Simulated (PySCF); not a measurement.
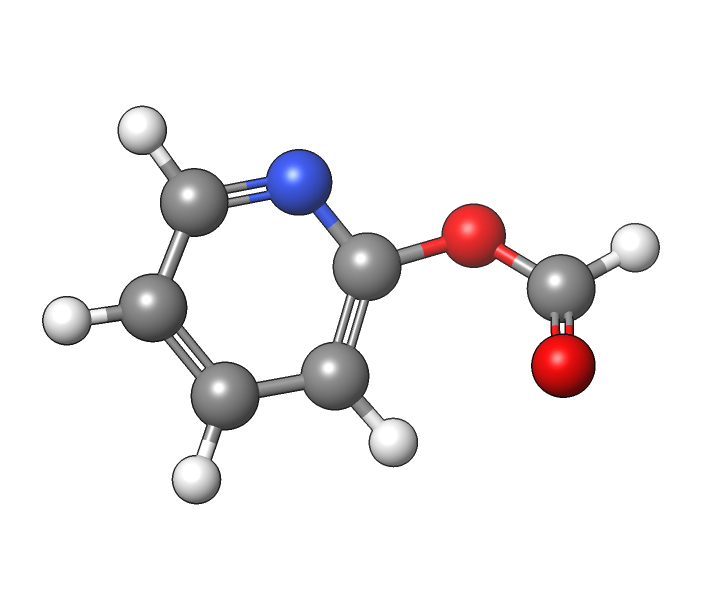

A ball-and-stick model of a molecule. Double and triple bonds are drawn as two and three sticks. Colours: oxygen red, carbon grey, nitrogen blue, hydrogen white.

The geometry was computed by an optimisation with GFN2-xTB. No frequency run is at hand to confirm it as a minimum.

> Give the formula.

C6H5NO2, 14 atoms: 6 carbon, 5 hydrogen, 1 nitrogen and 2 oxygen.

> Write the SMILES.

O=COc1ccccn1

> Which point group does it belong to?

C1.

> Count the bonded pairs by element.

5 C–H, 4 C–C, 3 C–O, 2 C–N.

The parts below concern this one geometry. Atoms keep their numbers from picture to picture.

### Geometry

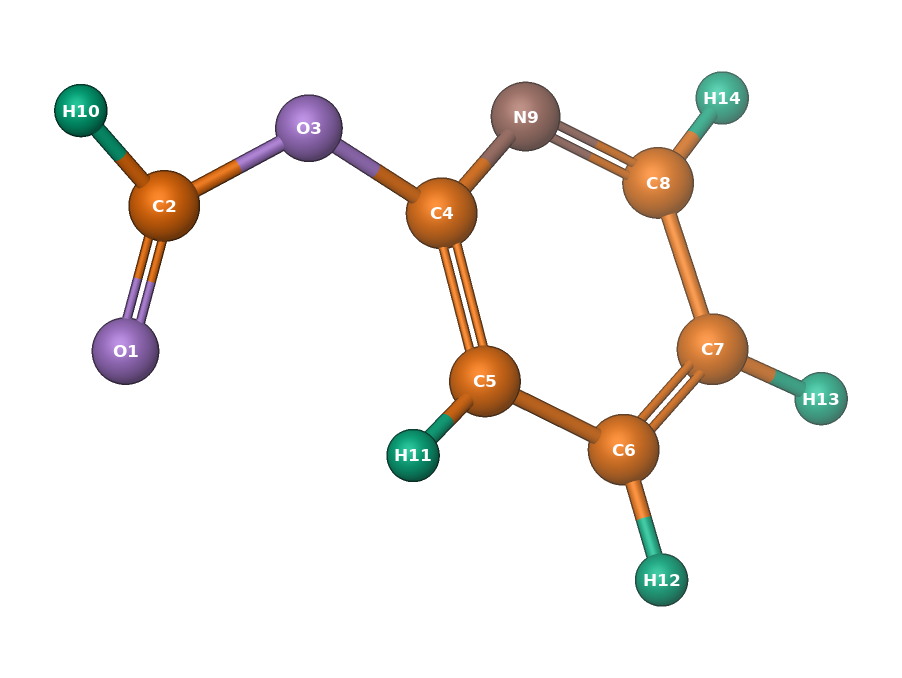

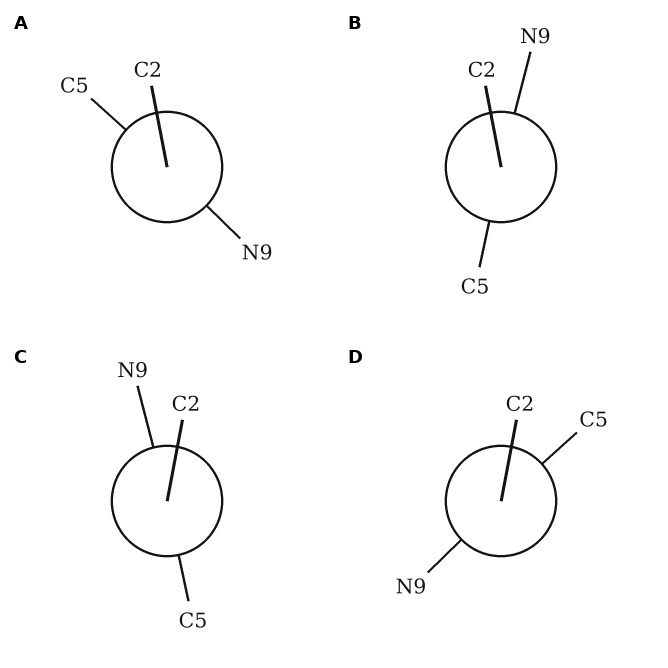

Depth is shown by fading: the farther an atom, the more it takes the colour of the background. Bonds that would overlap in a projection are set slightly apart. No frequency run is at hand to confirm it as a minimum.

> Which Newman projection shows the view along O3–C4, with O3 in front?

A. The torsion angle C2–O3–C4–N9 is 145°, anticlinal.

### Charges

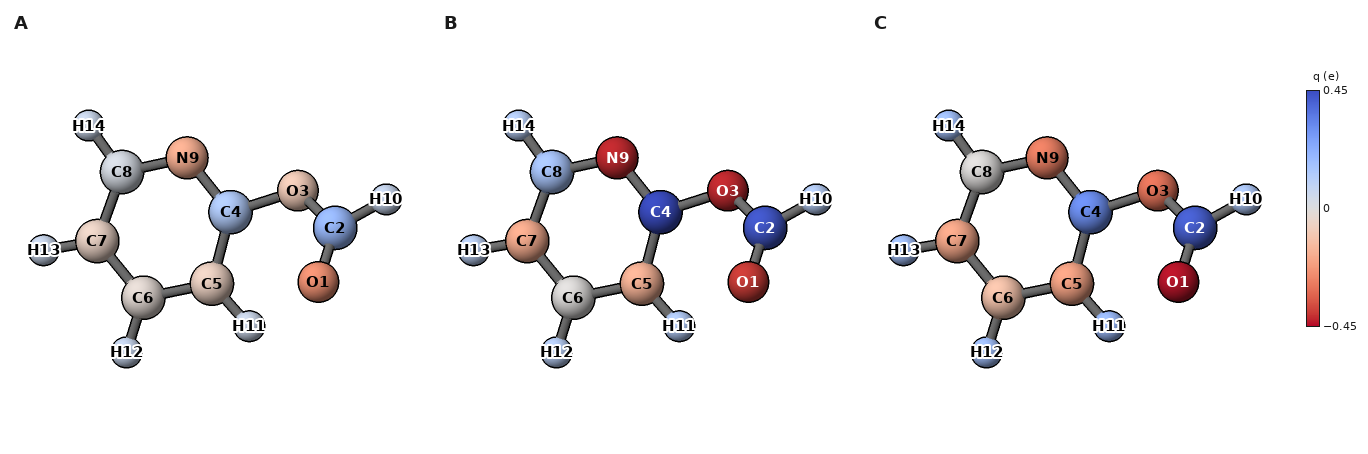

Atomic charges of one calculation by 3 schemes, on one colour scale. No frequency run is at hand to confirm it as a minimum. Computed with PBE0/pcSseg-1 (PySCF 2.14.0).

> The schemes are Hirshfeld, IAO, Mulliken. Which panel shows which?

A Hirshfeld, B Mulliken, C IAO.

List the charges (e), one line for each set of equivalent atoms.

| atom | Hirshfeld | Mulliken | IAO |
| --- | --- | --- | --- |
| O1 | −0.24 | −0.39 | −0.43 |
| C2 | 0.19 | 0.43 | 0.40 |
| O3 | −0.08 | −0.42 | −0.30 |
| C4 | 0.13 | 0.45 | 0.30 |
| C5 | −0.06 | −0.16 | −0.20 |
| C6 | −0.02 | 0.00 | −0.11 |
| C7 | −0.05 | −0.18 | −0.19 |
| C8 | 0.02 | 0.15 | −0.01 |
| N9 | −0.17 | −0.42 | −0.28 |
| H10 | 0.07 | 0.11 | 0.13 |
| H11 | 0.05 | 0.12 | 0.18 |
| H12 | 0.06 | 0.11 | 0.17 |
| H13 | 0.06 | 0.10 | 0.16 |
| H14 | 0.06 | 0.11 | 0.16 |

### Polarisability

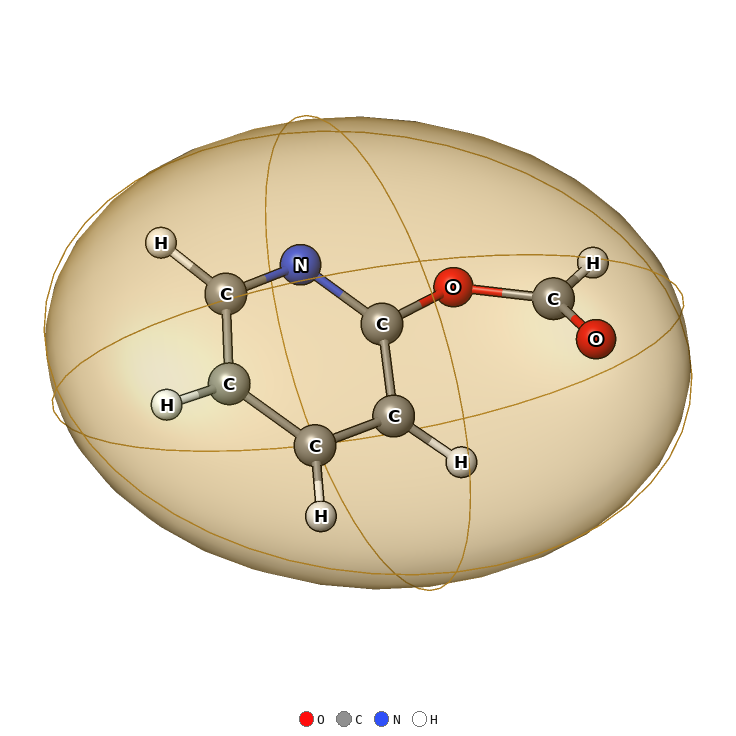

The ellipsoid shows the static dipole polarisability: its half-axes are proportional to the principal values. No frequency run is at hand to confirm it as a minimum. Method: PBE0/def2-SVPD (PySCF 2.14.0).

> Give the principal values, the mean and the anisotropy.

Principal values 50.1, 82.7, 108.4 bohr³; mean 80.4 bohr³ (11.92 Å³); anisotropy 50.6 bohr³, so the longest axis is 2.16 times the shortest.

### Excitation

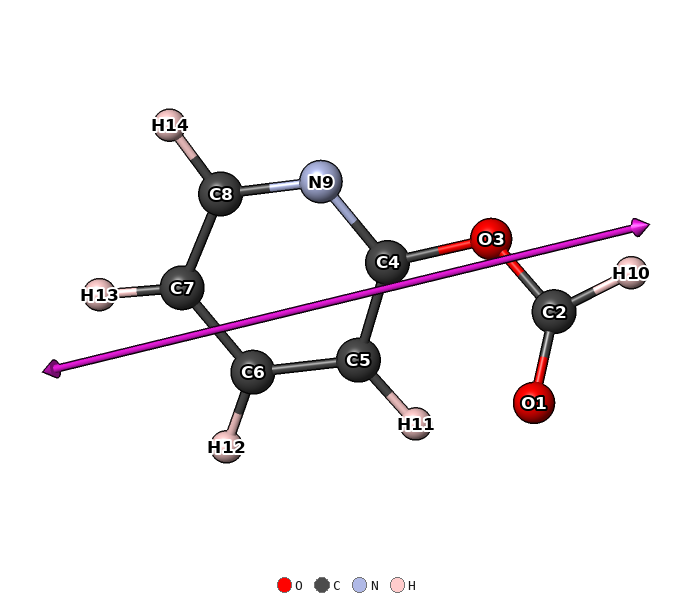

The double arrow shows the direction of the transition dipole to excited singlet state 5 (its length means nothing). No frequency run is at hand to confirm it as a minimum. Level of theory: TDDFT PBE0/def2-SVPD, vertical, gas phase, core orbitals frozen in the response (PySCF 2.14.0).

> Where does the transition lie, and how strong is it?

5.94 eV (209 nm), oscillator strength 0.10, mainly HOMO → LUMO+1 (weight 0.72); transition dipole 2.12 D.

Mulliken values depend strongly on the basis set and can even reverse the polarity of a bond.

Wall-clock times with 14 atoms in the input: PBE0/pcSseg-1 NMR shielding, 19 s; TDDFT PBE0/def2-SVPD, 31 s. They ran on one thread of Arm Neoverse V2. Each time covers all that its run computed. The hosts were shared with other jobs, which can slow a run.
